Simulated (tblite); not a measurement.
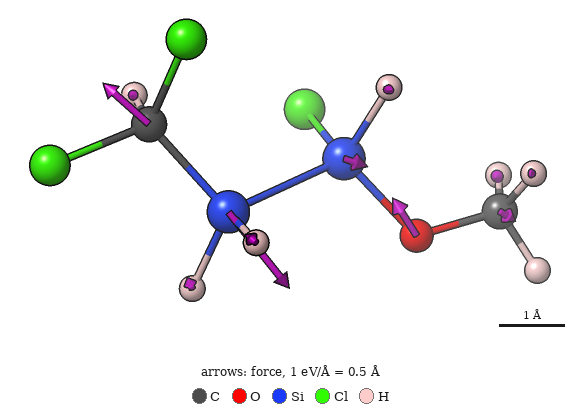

Starting geometry of C2H7Cl3OSi2 with the computed forces as purple arrows. The picture is a ball-and-stick view, seen at a tilt.

The calculation used tblite 0.8.0, GFN2-xTB geometry optimisation, gas phase. 

> Is this structure relaxed? If not, where do the atoms go?

It isn't relaxed: the largest force vector, on a Si atom, is 3.06 eV/Å. The final displacements have little in common with the starting forces (cosine between the two patterns 0.15). The energy falls by 0.386 eV in 88 geometry steps. An H atom moves most after the best rigid fit: 0.48 Å. Largest moves by element: H 0.48 Å, Cl 0.43 Å, O 0.42 Å, Si 0.37 Å, C 0.16 Å. Near-neighbour distances that change, for instance: C–Si 1.828 → 1.930 Å, O–Si 1.675 → 1.619 Å, H–Si 1.492 → 1.465 Å, C–Cl 1.786 → 1.771 Å. Bond angles that change, for instance: O–Si–Si 112.1° → 97.6°, C–O–Si 119.2° → 130.6°, Si–Si–H 109.6° → 118.3°. Among other motions, groups turn about O–Si by about 25°.

Run time: the GFN2-xTB geometry optimisation behind this (15 atoms in its input) took 0.9 s on one thread of Arm Neoverse V2, with a peak memory of 0.18 GiB. The host was shared, so the time is rough.
